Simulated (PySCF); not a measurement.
## Run report: C5H13PSi, NMR shielding calculation

The run: NMR shielding calculation of C5H13PSi. Method and program: GIAO PBE0/6-31G NMR shielding, non-relativistic, gas phase (PySCF 2.14.0).

The geometry comes from this level: GFN2-xTB. Figures and captions count atoms from 1; the log counts them from 0 in places.

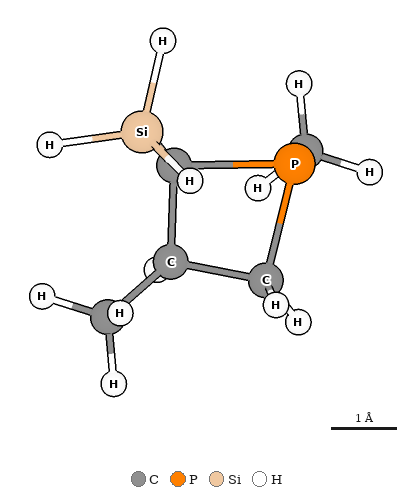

**Figure 1.** The structure as given in the input (ball-and-stick view, seen at a tilt). Bond lengths as drawn: C–C 1.52 to 1.54 Å, C–H 1.09 to 1.10 Å, C–P 1.86 to 1.88 Å, C–Si 1.90 Å and H–Si 1.46 to 1.47 Å.

Input:
```
{"job": {"kind": "nmr", "xc": "PBE0", "basis": "6-31G", "pop": true}, "charge": 0, "multiplicity": 1}
C     -2.039798    -0.393392    -0.726296
C     -0.550066    -0.581343    -0.497274
C     -0.160976    -1.071987     0.903975
P      1.352983     0.030719     0.955162
C      2.542221    -1.056788     0.030467
C      0.330229     0.684203    -0.486047
Si    -0.482039     2.327531     0.018826
H     -2.464799     0.269550     0.023834
H     -2.223729     0.033946    -1.709798
H     -2.551052    -1.353172    -0.666709
H     -0.179713    -1.281369    -1.253848
H     -0.879774    -0.750629     1.659198
H      0.014432    -2.141859     1.014325
H      2.964619    -1.779589     0.727653
H      3.351519    -0.434377    -0.349292
H      2.069589    -1.582538    -0.796149
H      0.909970     0.826824    -1.401397
H     -1.166024     2.195302     1.306948
H     -1.434993     2.755627    -1.009097
H      0.592251     3.314020     0.143999
```

The first line tells a small driver script what to run in PySCF; the rest is the geometry in Å.

Hardware: 1 CPU thread, shared host.

Launched with:
```bash
OMP_NUM_THREADS=1 python <driver script> task.json out
```

What the program printed:
```
coarse grid: 16744 points
cycle   1  E = -828.5591596493  dE =  6.492e-01  |g| = 4.191e-01  |ddm| = 3.999e+00
cycle   2  E = -828.5414754403  dE =  1.768e-02  |g| = 4.844e-01  |ddm| = 9.598e-01
cycle   3  E = -828.6065935879  dE = -6.512e-02  |g| = 5.174e-02  |ddm| = 6.210e-01
cycle   4  E = -828.6072927988  dE = -6.992e-04  |g| = 2.171e-02  |ddm| = 1.072e-01
cycle   5  E = -828.6074196901  dE = -1.269e-04  |g| = 4.215e-03  |ddm| = 2.772e-02
cycle   6  E = -828.6074251555  dE = -5.465e-06  |g| = 1.099e-03  |ddm| = 8.080e-03
final grid: 149728 points
cycle   7  E = -828.5319262783  dE = -2.245e-05  |g| = 9.283e-03  |ddm| = 3.049e-02
cycle   8  E = -828.5319109540  dE =  1.532e-05  |g| = 1.181e-02  |ddm| = 2.383e-02
cycle   9  E = -828.5319502751  dE = -3.932e-05  |g| = 7.689e-04  |ddm| = 1.506e-02
cycle  10  E = -828.5319504411  dE = -1.660e-07  |g| = 1.801e-04  |ddm| = 1.254e-03
cycle  11  E = -828.5319504499  dE = -8.775e-09  |g| = 3.921e-05  |ddm| = 2.758e-04
cycle  12  E = -828.5319504503  dE = -4.361e-10  |g| = 1.690e-05  |ddm| = 8.239e-05
```

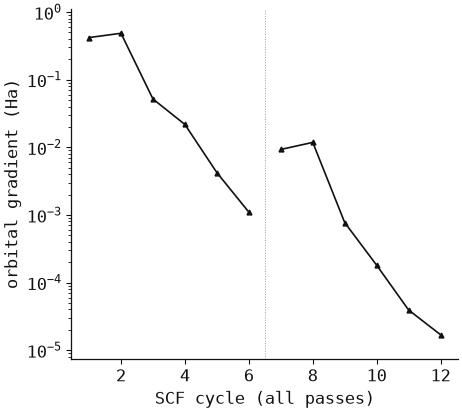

**Figure 2.** Convergence of the self-consistent field: orbital gradient against the SCF cycle. The dotted line marks the change from a coarse to the final integration grid. The first 6 cycles use a coarse grid, the final grid takes over at cycle 7, and the field converges after 12 cycles in all.

```
converged SCF energy = -828.5319504503

GIAO shielding tensors (ppm)
atom      isotropic    diamagn.    paramagn.     s11        s22        s33       span
  0 C      176.402     246.741     -70.339    162.982    167.513    198.711     35.729
  1 C      166.850     242.483     -75.633    137.094    172.527    190.928     53.834
  2 C      174.627     254.421     -79.794    158.509    169.989    195.384     36.876
  3 P      439.370     965.579    -526.209    334.432    467.490    516.188    181.756
  4 C      185.985     255.469     -69.484    170.800    186.077    201.078     30.279
  5 C      180.368     253.458     -73.090    167.787    174.405    198.913     31.125
  6 Si     495.232     881.856    -386.623    477.022    479.805    528.871     51.849
  7 H       31.649      30.952       0.697     27.375     32.460     35.112      7.737
  8 H       31.832      30.696       1.136     27.879     28.702     38.914     11.035
  9 H       31.892      30.526       1.367     27.065     29.199     39.413     12.349
 10 H       29.206      32.791      -3.586     24.422     30.117     33.077      8.655
 11 H       30.804      32.591      -1.787     28.039     29.116     35.258      7.218
 12 H       31.220      32.662      -1.442     26.894     28.873     37.893     10.999
 13 H       31.605      31.376       0.230     27.120     28.241     39.455     12.335
 14 H       31.516      31.539      -0.023     27.104     28.740     38.703     11.599
 15 H       30.995      32.218      -1.222     25.440     31.133     36.413     10.973
 16 H       31.581      32.968      -1.387     26.446     30.647     37.649     11.203
 17 H       29.241      29.954      -0.713     25.731     28.085     33.907      8.176
 18 H       29.181      29.982      -0.802     24.990     27.246     35.306     10.316
 19 H       29.670      29.884      -0.214     25.831     27.432     35.747      9.917
```

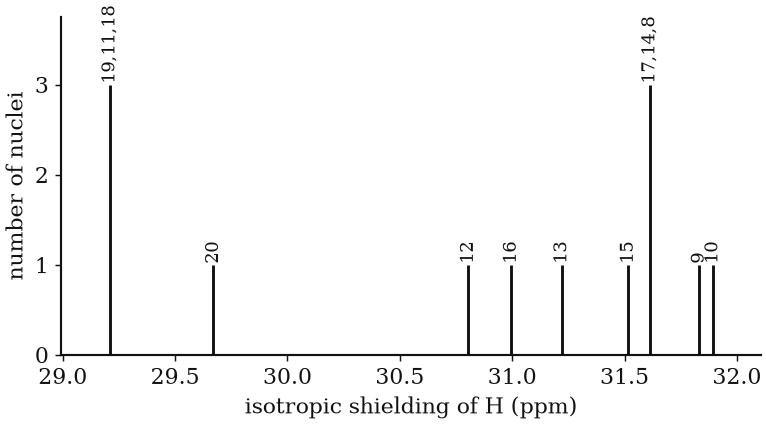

**Figure 3.** Isotropic shieldings of the hydrogen nuclei in this fixed geometry, labelled by atom number; shielding grows to the right, so chemical shift grows to the left. The least shielded is H19 (29.2 ppm), the most shielded H10 (31.9 ppm).

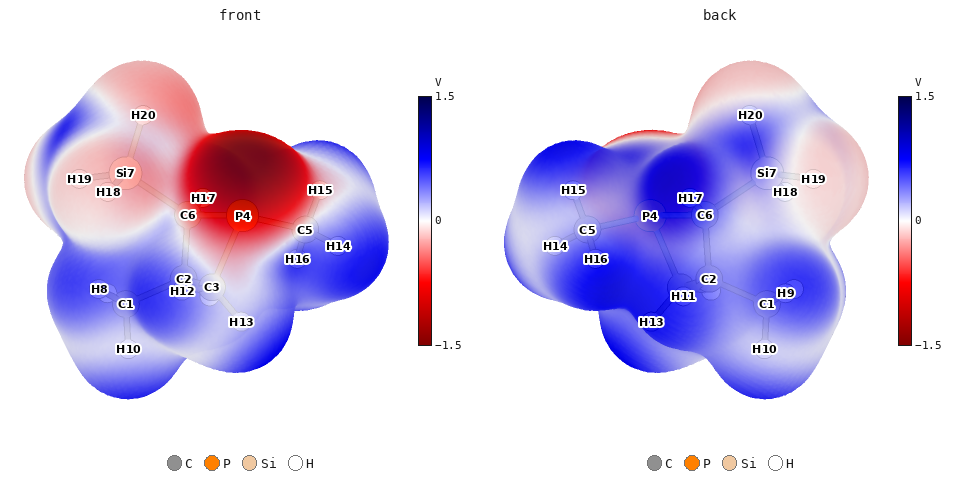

**Figure 4.** The molecular electrostatic potential painted on the density surface at 0.002 e/bohr³, seen face on and from behind; the colour scale runs from red (negative) to blue (positive). A positive charge is drawn to the negative regions and a negative charge to the positive ones. Its dipole moment is 2.13 D.

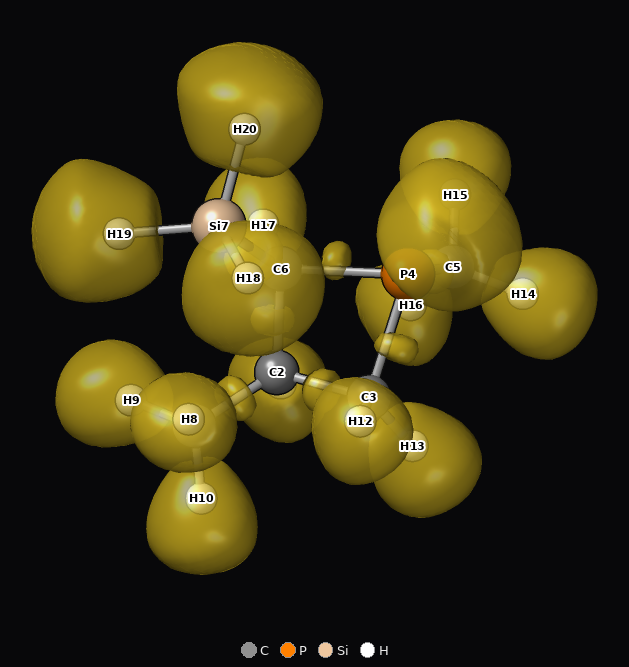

**Figure 5.** Isosurface of the ELF at 0.85 (yellow), seen at a tilt. Only the valence region is drawn (cores and ρ < 0.01 e/Å³ removed).

Results in brief:

- outcome: converged
- total energy: −828.531950 hartree
- HOMO: −6.19 eV
- LUMO: 1.03 eV
- dipole moment: 2.13 D
- isotropic shielding, C: 166.9 to 186.0 ppm
- isotropic shielding, P: 439.4 ppm
- isotropic shielding, Si: 495.2 ppm
- isotropic shielding, H: 29.2 to 31.9 ppm
- wall time: 27 s
- peak memory: 0.62 GiB

Settings chosen away from the usual ones: PBE0/6-31G.

Hardware: one thread of Intel Xeon at 2.7 GHz. The machine was shared with other jobs.
